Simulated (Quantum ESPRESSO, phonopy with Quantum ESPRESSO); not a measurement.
# HfO2 (Fm-3m): a volume series of phonon spectra, part 6 of 8

Aim: how the vibrations of HfO2 shift with volume, and the expansion that follows.

Quantum ESPRESSO 7.5; DFT LDA, scalar-relativistic, plane waves, GBRV ultrasoft pseudopotentials.

So far. Step 5 (Zone-centre response): The Born charges sum to zero within 0.0011 e; the rest is removed before use. Acoustic frequencies in this log differ from zero by the error of the sum rule, which ph.x does not impose. Step 6 (A displaced supercell): At this level the gap is 3.75 eV on the k-mesh of the self-consistent run, which can miss the band edges.

## 8. Phonons, V/V0 1

This step: DFT LDA, scalar-relativistic, plane waves, GBRV ultrasoft pseudopotentials (phonopy with Quantum ESPRESSO 4.10.0 / 7.5).

Elapsed: 3.4 min, on 8 threads of Arm Neoverse V1, shared host; 23 min of CPU time.

This step gave:

* point group: m-3m
* highest frequency: 715.9 cm⁻¹
* lowest frequency on the path: -206 cm⁻¹

Phonopy, LO-TO term from ph.x's tensors. The phonon branches at the labelled points (cm⁻¹):

```csv
point,branch 1,branch 2,branch 3,branch 4,branch 5,branch 6,branch 7,branch 8,branch 9
Γ,0,0,0,263,263,605,605,605,640
X,-206,107,107,263,331,331,585,585,716
U,79,109,154,224,365,375,568,598,685
jump to K,80,109,154,224,365,375,568,598,685
Γ,0,0,0,263,263,605,605,605,640
L,97,97,205,426,426,522,539,539,611
W,111,194,194,205,206,491,491,655,655
X,-206,107,107,263,331,331,585,585,716
```

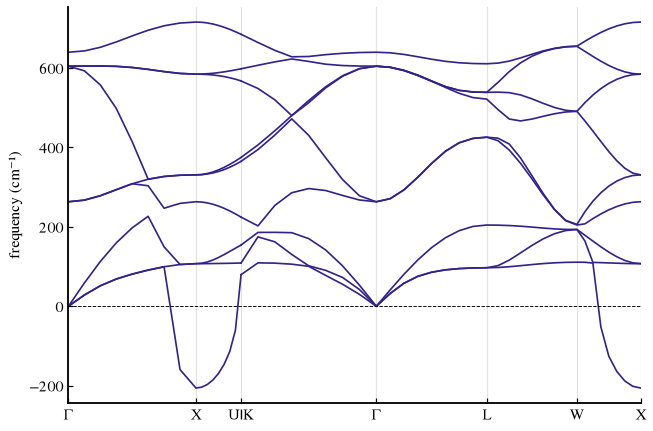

Phonon branches along the path.

The modes has structure finer than the step of the table below, so its rows give means over 50 cm⁻¹, whole bins alone (the curve runs from -210 to 747 cm⁻¹). Peaks (cm⁻¹: height): Hf 103.1: 0.0495, 199.4: 0.0215; O 325.8: 0.0155, 602.5: 0.0297.

Phonopy on the run's constants, 19x19x19 mesh, Gaussian sigma 6.8 cm⁻¹. Table of modes by wavenumber; means over each step; values in 1/cm⁻¹/cell:

```csv
wavenumber (cm⁻¹),Hf,O
-150,0,4.7e-4
-100,0,3.5e-4
-50,0,2.5e-4
0,4.8e-5,7.1e-5
50,0.00223,4.6e-4
100,0.0276,9.5e-4
150,0.0112,0.00145
200,0.0142,0.00236
250,0.00336,0.00385
300,2.9e-4,0.0118
350,1.7e-4,0.0126
400,9.8e-5,0.0108
450,7.0e-5,0.00932
500,3.4e-5,0.00769
550,2.1e-5,0.0135
600,1.3e-4,0.0237
650,4.2e-4,0.0154
700,5.2e-5,0.00477
```

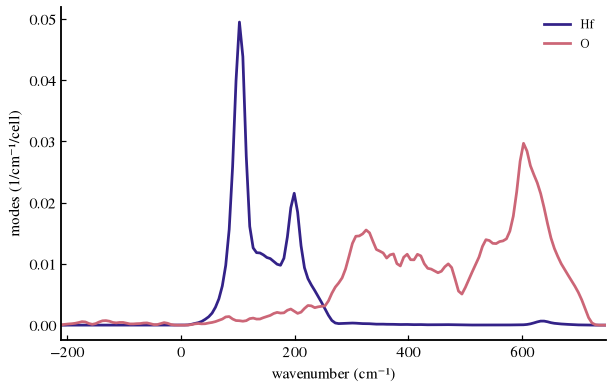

Modes against wavenumber.

No LO-TO term. The modes at Γ (shares of kinetic energy by element, %):

```csv
mode,frequency (cm⁻¹),symmetry,Hf %,O %
1,0.0,T1u,85,15
2,0.0,T1u,85,15
3,0.0,T1u,85,15
4,263.2,T1u,15,85
5,263.2,T1u,15,85
6,263.2,T1u,15,85
7,604.8,T2g,0,100
8,604.8,T2g,0,100
9,604.8,T2g,0,100
```

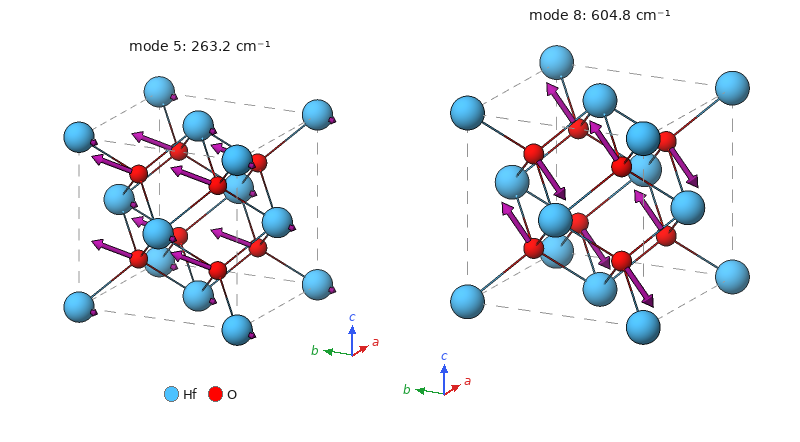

Displacement patterns of modes 5 and 8 at Γ; arrows are exaggerated. Some periodic images of atoms are drawn too.

The lowest frequency on the path is -206 cm⁻¹, so the cell is unstable here and gives no valid free energy.

The time given is that of the 2 pw.x runs on displaced cells behind this step.

## 9. Ground state at this cell, V/V0 1.015

A tight ground state at this cell gives the energy of this member; its pressure is the stress at this cutoff, which can carry an offset from the finite basis.

This step: DFT LDA, scalar-relativistic, plane waves, GBRV ultrasoft pseudopotentials (Quantum ESPRESSO 7.5).

System of this step: HfO2. The structure is cubic, space group Fm-3m (No. 225). Conventional cell: a = 5.014 Å, b = 5.014 Å, c = 5.014 Å, α = 90.00°, β = 90.00°, γ = 90.00°. Hf has 8 O at 2.17 Å nearest. Nearest to O lie 4 Hf at 2.17 Å. Farther neighbours and most contacts between anions are not listed.

scf.in

```
&control
   calculation = 'scf'
   prefix = 'x'
   outdir = './tmp'
   pseudo_dir = './pseudo'
   tprnfor = .true.
   tstress = .true.
/
&system
   ibrav = 0
   nat = 3
   ntyp = 2
   ecutwfc = 45.0
   ecutrho = 270.0
   occupations = 'fixed'
   nbnd = 14
/
&electrons
   conv_thr = 1.0d-12
   mixing_beta = 0.7
   electron_maxstep = 100
/
ATOMIC_SPECIES
 Hf    178.4900  Hf.upf
 O      15.9990  O.upf
CELL_PARAMETERS angstrom
     0.000000000    2.507042529    2.507042529
     2.507042529    0.000000000    2.507042529
     2.507042529    2.507042529    0.000000000
ATOMIC_POSITIONS crystal
 Hf     0.000000000   0.000000000   0.000000000
 O      0.250000000   0.250000000   0.250000000
 O      0.750000000   0.750000000   0.750000000
K_POINTS automatic
 8 8 8 0 0 0
```

The run is started by

```
$ OMP_NUM_THREADS=1 mpirun -n 8 pw.x -nk 8 -in scf.in > scf.out
```

What it wrote:

```text
[banner, memory and clock lines left out]
Program PWSCF v.7.5

     Message from routine setup:
     using ibrav=0 with symmetry is DISCOURAGED, use correct ibrav instead

     G-vector sticks info

     bravais-lattice index     =            0
     lattice parameter (alat)  =       6.7000  a.u.
     unit-cell volume          =     212.6727 (a.u.)^3
     number of atoms/cell      =            3
     number of atomic types    =            2
     number of electrons       =        24.00
[...]
atom    3 type  2   force =    -0.00000000   -0.00000000    0.00000000

     Total force =     0.000000     Total SCF correction =     0.000000

     Computing stress (Cartesian axis) and pressure

     negative rho (up, down):  1.167E-01 0.000E+00
          total   stress  (Ry/bohr**3)                   (kbar)     P=      -41.77
[...]
-0.00000000  -0.00028393  -0.00000000           -0.00      -41.77       -0.00
  -0.00000000  -0.00000000  -0.00028393           -0.00       -0.00      -41.77

     XML data file, charge density, pseudopotentials, collected wavefunctions
[key lines of the parts left out:]
!    total energy              =    -223.65870994 Ry
convergence has been achieved in  13 iterations
```

Wall time 3.4 s (8 MPI ranks).

At this level the gap is 3.71 eV on the k-mesh of the self-consistent run, which can miss the band edges.

## 10. Born charges and dielectric tensor

In a polar crystal the Born charges and ε∞ give the long-range dipole term that a finite supercell misses. They are those of this k-mesh and were not tested on a denser one; where the gap is small they converge slowly, and the LO modes with them.

ph.in

```
phonons
&inputph
   prefix = 'x'
   outdir = './tmp'
   fildyn = 'x.dyn'
   tr2_ph = 1.0d-18
   epsil = .true.
/
0.000000000 0.000000000 0.000000000
```

scf.in is that of step 9.

The run is started by

```
$ OMP_NUM_THREADS=1 mpirun -n 8 ph.x -nk 8 -in ph.in > ph.out
```

What it wrote:

```text
[banner, memory and clock lines left out]
Program PHONON v.7.5

     ./tmp/x.save/

     IMPORTANT: XC functional enforced from input :
     Exchange-correlation= PZ
                           (   1   1   0   0   0   0   0)
     Any further DFT definition will be discarded
     Please, verify this is what you really want

     G-vector sticks info

     negative rho (up, down):  1.167E-01 0.000E+00
     Reading collected, re-writing distributed wavefunctions in ./tmp/

     Number and degeneracy of irreps per q-point
       N         xq(1)         xq(2)         xq(3)   N irreps
[...]
freq (    1) =      -0.224107 [THz] =      -7.475406 [cm-1]
     freq (    2) =      -0.224107 [THz] =      -7.475406 [cm-1]
     freq (    3) =      -0.224107 [THz] =      -7.475406 [cm-1]
[...]
freq (    8) =      17.714841 [THz] =     590.903500 [cm-1]
     freq (    9) =      17.714841 [THz] =     590.903500 [cm-1]
 **************************************************************************

     Mode symmetry, O_h (m-3m)  point group:

     freq (   1-   3) =         -7.5  [cm-1]   --> T_1u G_15  G_4- I
     freq (   4-   6) =        247.0  [cm-1]   --> T_1u G_15  G_4- I
     freq (   7-   9) =        590.9  [cm-1]   --> T_2g G_25' G_5+ R
```

Wall time 66 s (8 MPI ranks).

The Born charges sum to zero within 0.0011 e; the rest is removed before use. Acoustic frequencies in this log differ from zero by the error of the sum rule, which ph.x does not impose.

## 11. Forces on a displaced cell

One atom (for the harmonic constants) or a pair of atoms (for the cubic ones) is moved by a few hundredths of an ångström; the forces on all atoms give a column of force constants. The threshold is tight because the forces are small.

System of this step: HfO2. Symmetry: Imm2, No. 44, orthorhombic system. The conventional cell has a = 7.091 Å, b = 10.028 Å, c = 7.091 Å, α = 90.00°, β = 90.00°, γ = 90.00°. Hf has 8 O at 2.15 to 2.19 Å nearest. Nearest to Hf lie 8 O at 2.17 Å. Hf has 8 O at 2.17 Å nearest. O has 4 Hf at 2.15 to 2.17 Å nearest. Farther neighbours and most contacts between anions are not listed.

disp-00001.in

```
&control
   calculation = 'scf'
   prefix = 'x'
   outdir = './tmp'
   pseudo_dir = './pseudo'
   tprnfor = .true.
   disk_io = 'none'
/
&system
   ibrav = 0
   nat = 24
   ntyp = 2
   ecutwfc = 45.0
   ecutrho = 270.0
   occupations = 'fixed'
   nbnd = 98
/
&electrons
   conv_thr = 1.0d-11
   mixing_beta = 0.7
   electron_maxstep = 100
/
ATOMIC_SPECIES
 Hf    178.4900  Hf.upf
 O      15.9990  O.upf
CELL_PARAMETERS angstrom
     0.000000000    5.014085058    5.014085058
     5.014085058    0.000000000    5.014085058
     5.014085058    5.014085058    0.000000000
ATOMIC_POSITIONS crystal
 Hf     0.002820482   0.000000000   0.000000000
 Hf     0.500000000   0.000000000   0.000000000
 Hf     0.000000000   0.500000000   0.000000000
 Hf     0.500000000   0.500000000   0.000000000
 Hf     0.000000000   0.000000000   0.500000000
 Hf     0.500000000   0.000000000   0.500000000
 Hf     0.000000000   0.500000000   0.500000000
 Hf     0.500000000   0.500000000   0.500000000
 O      0.125000000   0.125000000   0.125000000
 O      0.625000000   0.125000000   0.125000000
 O      0.125000000   0.625000000   0.125000000
 O      0.625000000   0.625000000   0.125000000
 O      0.125000000   0.125000000   0.625000000
 O      0.625000000   0.125000000   0.625000000
 O      0.125000000   0.625000000   0.625000000
 O      0.625000000   0.625000000   0.625000000
 O      0.375000000   0.375000000   0.375000000
 O      0.875000000   0.375000000   0.375000000
 O      0.375000000   0.875000000   0.375000000
 O      0.875000000   0.875000000   0.375000000
 O      0.375000000   0.375000000   0.875000000
 O      0.875000000   0.375000000   0.875000000
 O      0.375000000   0.875000000   0.875000000
 O      0.875000000   0.875000000   0.875000000
K_POINTS automatic
 3 3 3 0 0 0
```

The run is started by

```
$ OMP_NUM_THREADS=1 mpirun -n 4 pw.x -nk 4 -in disp-00001.in > disp-00001.out
```

What it wrote:

```text
[banner, memory and clock lines left out]
Program PWSCF v.7.5

     Message from routine setup:
     using ibrav=0 with symmetry is DISCOURAGED, use correct ibrav instead

     G-vector sticks info

     bravais-lattice index     =            0
     lattice parameter (alat)  =      13.4000  a.u.
     unit-cell volume          =    1701.3814 (a.u.)^3
     number of atoms/cell      =           24
     number of atomic types    =            2
     number of electrons       =       192.00
[...]
atom    1 type  1   force =    -0.00000000   -0.00855729   -0.00855729
     atom    2 type  1   force =    -0.00000000    0.00509558    0.00509558
     atom    3 type  1   force =     0.00249371   -0.00250382    0.00260115
[...]
atom   23 type  2   force =     0.00032379    0.00056670    0.00056670
     atom   24 type  2   force =    -0.00050657    0.00036062    0.00036062

     Total force =     0.016976     Total SCF correction =     0.000002
     Message from routine punch:
     Nothing written, as per user request (disk_io='none')
[key lines of the parts left out:]
!    total energy              =   -1789.26946804 Ry
convergence has been achieved in  18 iterations
```

Wall time 2.4 min (4 MPI ranks).

## 12. Phonons, V/V0 1.015

This step: DFT LDA, scalar-relativistic, plane waves, GBRV ultrasoft pseudopotentials (phonopy with Quantum ESPRESSO 4.10.0 / 7.5).

Wall time 3.3 min (8 threads).

The lowest frequency on the path is -217 cm⁻¹, so the cell is unstable here and gives no valid free energy. The highest zone-centre mode (no LO–TO term) moved by -2.3 % for a volume change of +1.5 %.

The time given is that of the 2 pw.x runs on displaced cells behind this step.

## 13. Self-consistent run, V/V0 0.985

A tight ground state at this cell gives the energy of this member; its pressure is the stress at this cutoff, which can carry an offset from the finite basis.

This step: DFT LDA, scalar-relativistic, plane waves, GBRV ultrasoft pseudopotentials (Quantum ESPRESSO 7.5).

System of this step: HfO2. Symmetry: Fm-3m, No. 225, cubic system. The conventional cell has a = 4.964 Å, b = 4.964 Å, c = 4.964 Å, α = 90.00°, β = 90.00°, γ = 90.00°. Nearest to Hf lie 8 O at 2.15 Å. Nearest to O lie 4 Hf at 2.15 Å. Farther neighbours and most contacts between anions are not listed.

scf.in: that of step 10 with these lines changed.

```diff
@@ -26,5 +26,5 @@
 CELL_PARAMETERS angstrom
-     0.000000000    2.507042529    2.507042529
-     2.507042529    0.000000000    2.507042529
-     2.507042529    2.507042529    0.000000000
+     0.000000000    2.482095177    2.482095177
+     2.482095177    0.000000000    2.482095177
+     2.482095177    2.482095177    0.000000000
 ATOMIC_POSITIONS crystal
```

The run is started by

```
$ OMP_NUM_THREADS=1 mpirun -n 8 pw.x -nk 8 -in scf.in > scf.out
```

What it wrote:

```text
[banner, memory and clock lines left out]
Program PWSCF v.7.5

     Message from routine setup:
     using ibrav=0 with symmetry is DISCOURAGED, use correct ibrav instead

     G-vector sticks info

     bravais-lattice index     =            0
     lattice parameter (alat)  =       6.6333  a.u.
     unit-cell volume          =     206.3868 (a.u.)^3
     number of atoms/cell      =            3
     number of atomic types    =            2
     number of electrons       =        24.00
[...]
atom    3 type  2   force =     0.00000000   -0.00000000   -0.00000000

     Total force =     0.000000     Total SCF correction =     0.000000

     Computing stress (Cartesian axis) and pressure

     negative rho (up, down):  1.164E-01 0.000E+00
          total   stress  (Ry/bohr**3)                   (kbar)     P=       45.08
[...]
-0.00000000   0.00030646   0.00000000           -0.00       45.08        0.00
   0.00000000  -0.00000000   0.00030646            0.00       -0.00       45.08

     XML data file, charge density, pseudopotentials, collected wavefunctions
[key lines of the parts left out:]
!    total energy              =    -223.65851376 Ry
convergence has been achieved in  18 iterations
```

It took 4 s on 8 MPI ranks.

The run ends at a pressure of 4.51 GPa.

## 14. Born charges and dielectric tensor

In a polar crystal the Born charges and ε∞ give the long-range dipole term that a finite supercell misses. They are those of this k-mesh and were not tested on a denser one; where the gap is small they converge slowly, and the LO modes with them.

ph.in is that of step 10.

scf.in is that of step 13.

The run is started by

```
$ OMP_NUM_THREADS=1 mpirun -n 8 ph.x -nk 8 -in ph.in > ph.out
```

What it wrote:

```text
[banner, memory and clock lines left out]
Program PHONON v.7.5

     ./tmp/x.save/

     IMPORTANT: XC functional enforced from input :
     Exchange-correlation= PZ
                           (   1   1   0   0   0   0   0)
     Any further DFT definition will be discarded
     Please, verify this is what you really want

     G-vector sticks info

     negative rho (up, down):  1.164E-01 0.000E+00
     Reading collected, re-writing distributed wavefunctions in ./tmp/

     Number and degeneracy of irreps per q-point
       N         xq(1)         xq(2)         xq(3)   N irreps
[...]
freq (    1) =      -0.195839 [THz] =      -6.532489 [cm-1]
     freq (    2) =      -0.195839 [THz] =      -6.532489 [cm-1]
     freq (    3) =      -0.195839 [THz] =      -6.532489 [cm-1]
[...]
freq (    8) =      18.545956 [THz] =     618.626515 [cm-1]
     freq (    9) =      18.545956 [THz] =     618.626515 [cm-1]
 **************************************************************************

     Mode symmetry, O_h (m-3m)  point group:

     freq (   1-   3) =         -6.5  [cm-1]   --> T_1u G_15  G_4- I
     freq (   4-   6) =        278.3  [cm-1]   --> T_1u G_15  G_4- I
     freq (   7-   9) =        618.6  [cm-1]   --> T_2g G_25' G_5+ R
```

Run time: 63 s. Hardware: 8 MPI ranks; 8.4 min of CPU time.

The Born charges sum to zero within 0.0012 e; the rest is removed before use. Acoustic frequencies in this log differ from zero by the error of the sum rule, which ph.x does not impose.

## 15. A displaced supercell

One atom (for the harmonic constants) or a pair of atoms (for the cubic ones) is moved by a few hundredths of an ångström; the forces on all atoms give a column of force constants. The threshold is tight because the forces are small.

System of this step: HfO2. It takes space group Imm2 (No. 44, orthorhombic). The conventional cell has a = 7.020 Å, b = 9.928 Å, c = 7.020 Å, α = 90.00°, β = 90.00°, γ = 90.00°. Nearest to Hf lie 8 O at 2.13 to 2.17 Å. Nearest to Hf lie 8 O at 2.15 Å. O has 4 Hf at 2.13 to 2.15 Å nearest. Farther neighbours and most contacts between anions are not listed.

disp-00001.in: that of step 11 with these lines changed.

```diff
@@ -26,7 +26,7 @@
 CELL_PARAMETERS angstrom
-     0.000000000    5.014085058    5.014085058
-     5.014085058    0.000000000    5.014085058
-     5.014085058    5.014085058    0.000000000
+     0.000000000    4.964190354    4.964190354
+     4.964190354    0.000000000    4.964190354
+     4.964190354    4.964190354    0.000000000
 ATOMIC_POSITIONS crystal
- Hf     0.002820482   0.000000000   0.000000000
+ Hf     0.002848830   0.000000000   0.000000000
  Hf     0.500000000   0.000000000   0.000000000
```

The run is started by

```
$ OMP_NUM_THREADS=1 mpirun -n 4 pw.x -nk 4 -in disp-00001.in > disp-00001.out
```

What it wrote:

```text
[banner, memory and clock lines left out]
Program PWSCF v.7.5

     Message from routine setup:
     using ibrav=0 with symmetry is DISCOURAGED, use correct ibrav instead

     G-vector sticks info

     bravais-lattice index     =            0
     lattice parameter (alat)  =      13.2667  a.u.
     unit-cell volume          =    1651.0943 (a.u.)^3
     number of atoms/cell      =           24
     number of atomic types    =            2
     number of electrons       =       192.00
[...]
atom    1 type  1   force =    -0.00000000   -0.00971730   -0.00971730
     atom    2 type  1   force =     0.00000000    0.00530539    0.00530539
     atom    3 type  1   force =     0.00260011   -0.00258417    0.00270455
[...]
atom   23 type  2   force =     0.00002505    0.00084333    0.00084333
     atom   24 type  2   force =    -0.00023425    0.00061564    0.00061564

     Total force =     0.018517     Total SCF correction =     0.000003
     Message from routine punch:
     Nothing written, as per user request (disk_io='none')
[key lines of the parts left out:]
!    total energy              =   -1789.26790853 Ry
convergence has been achieved in  18 iterations
```

The job ended after 2.4 min (4 MPI ranks).

## 16. Lattice dynamics at this volume, V/V0 0.985

This step: DFT LDA, scalar-relativistic, plane waves, GBRV ultrasoft pseudopotentials (phonopy with Quantum ESPRESSO 4.10.0 / 7.5).

The job ended after 3.4 min (8 threads).

The lowest frequency on the path is -194 cm⁻¹, so the cell is unstable here and gives no valid free energy. The highest zone-centre mode (no LO–TO term) moved by +2.3 % for a volume change of -1.5 %.

The time given is that of the 2 pw.x runs on displaced cells behind this step.

## 17. Self-consistent run, V/V0 1.03

A tight ground state at this cell gives the energy of this member; its pressure is the stress at this cutoff, which can carry an offset from the finite basis.

This step: DFT LDA, scalar-relativistic, plane waves, GBRV ultrasoft pseudopotentials (Quantum ESPRESSO 7.5).

System of this step: HfO2. Symmetry: Fm-3m, No. 225, cubic system. Conventional cell: a = 5.039 Å, b = 5.039 Å, c = 5.039 Å, α = 90.00°, β = 90.00°, γ = 90.00°. Hf has 8 O at 2.18 Å nearest. Nearest to O lie 4 Hf at 2.18 Å. Farther neighbours and most contacts between anions are not listed.

scf.in: that of step 14 with these lines changed.

```diff
@@ -26,5 +26,5 @@
 CELL_PARAMETERS angstrom
-     0.000000000    2.482095177    2.482095177
-     2.482095177    0.000000000    2.482095177
-     2.482095177    2.482095177    0.000000000
+     0.000000000    2.519332149    2.519332149
+     2.519332149    0.000000000    2.519332149
+     2.519332149    2.519332149    0.000000000
 ATOMIC_POSITIONS crystal
```

The run is started by

```
$ OMP_NUM_THREADS=1 mpirun -n 8 pw.x -nk 8 -in scf.in > scf.out
```

What it wrote:

```text
[banner, memory and clock lines left out]
Program PWSCF v.7.5

     Message from routine setup:
     using ibrav=0 with symmetry is DISCOURAGED, use correct ibrav instead

     G-vector sticks info

     bravais-lattice index     =            0
     lattice parameter (alat)  =       6.7329  a.u.
     unit-cell volume          =     215.8156 (a.u.)^3
     number of atoms/cell      =            3
     number of atomic types    =            2
     number of electrons       =        24.00
[...]
atom    3 type  2   force =    -0.00000000   -0.00000000    0.00000000

     Total force =     0.000000     Total SCF correction =     0.000000

     Computing stress (Cartesian axis) and pressure

     negative rho (up, down):  1.168E-01 0.000E+00
          total   stress  (Ry/bohr**3)                   (kbar)     P=      -80.31
[...]
-0.00000000  -0.00054593  -0.00000000           -0.00      -80.31       -0.00
  -0.00000000  -0.00000000  -0.00054593           -0.00       -0.00      -80.31

     XML data file, charge density, pseudopotentials, collected wavefunctions
[key lines of the parts left out:]
!    total energy              =    -223.65749237 Ry
convergence has been achieved in  14 iterations
```

The job ended after 3.5 s (8 MPI ranks; 28 s of CPU time).

The run ends at a pressure of -8.03 GPa.

(Part 6 of 8 ends here.)

[Logs are printed without paths, hosts, clocks, repeated set-up lines and the standing remarks that a program may print on its own settings, such as how far it seeks lower states.]

[Hosts, paths, dates, database ids (printed as entryN), source tags and the programs' standing remarks are cut or masked in the printed files.]

[A step with changed settings may run another functional than the one named; its input shows which.]

[Of the runs on displaced cells, only some may be shown.]
